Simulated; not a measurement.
```
Sn Se S
1.0
     4.17460    0.00000    0.00000
    -2.08730    3.61531    0.00000
     0.00000    0.00000   40.87890
Sn Se S
12 3 9
Direct
  0.33333 0.66667 0.28912
  0.00000 0.00000 0.62246
  0.66667 0.33333 0.95579
  0.66667 0.33333 0.20748
  0.33333 0.66667 0.54082
  0.00000 0.00000 0.87415
  0.00000 0.00000 0.12585
  0.66667 0.33333 0.45918
  0.33333 0.66667 0.79252
  0.33333 0.66667 0.04421
  0.00000 0.00000 0.37755
  0.66667 0.33333 0.71088
  0.00000 0.00000 0.00000
  0.66667 0.33333 0.33333
  0.33333 0.66667 0.66667
  0.00000 0.00000 0.24835
  0.66667 0.33333 0.58168
  0.33333 0.66667 0.91502
  0.33333 0.66667 0.16667
  0.00000 0.00000 0.50000
  0.66667 0.33333 0.83333
  0.66667 0.33333 0.08498
  0.33333 0.66667 0.41832
  0.00000 0.00000 0.75165
```

Space group R-3m; a structure generated by program, which may or may not match a known phase.

Method: DFT PBE, scalar-relativistic, plane waves, PAW.

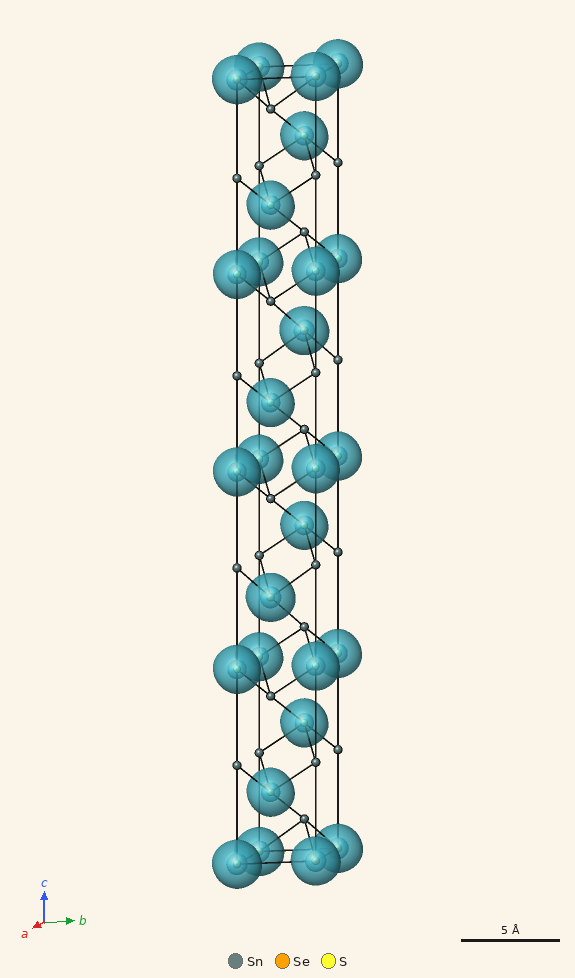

Sn$_{4}$SeS$_{3}$. Isosurface of the electron localisation function at 0.65 (cyan), seen slightly off an axis. Core shells and regions of very low density are left out. Sticks mark near contacts.

Core electrons are frozen (PAW), and the valence fields are smoothed inside the atomic spheres.

Question: Describe the localisation domains.

Answer: The surface consists of nine regions wrapped around S (the valence shell of each) and three regions wrapped around Se (the valence shell of each), counted in one cell of 24 atoms. Regions shared between cells count once.

Values along some short contacts:
Sn–S (2.93 Å): the ELF peaks at about 0.85 in the valence shell of S, 0.8 Å from its nucleus, and drops to about 0.30 between the two atoms. Sn–Se (3.01 Å): the ELF is about 0.40 at the midpoint.

Time and hardware: the PBE single point behind this (8 atoms in its input) took 2.5 min of wall time on 4 threads of Arm Neoverse V1, with a peak memory of 2.9 GiB. Command: `dft run input.yaml --threads 4 --pin off --max-ram 8192MiB --backend cpu --events-out ev --progress --plain --runs-dir out`. The host was shared, and the program was a development build.
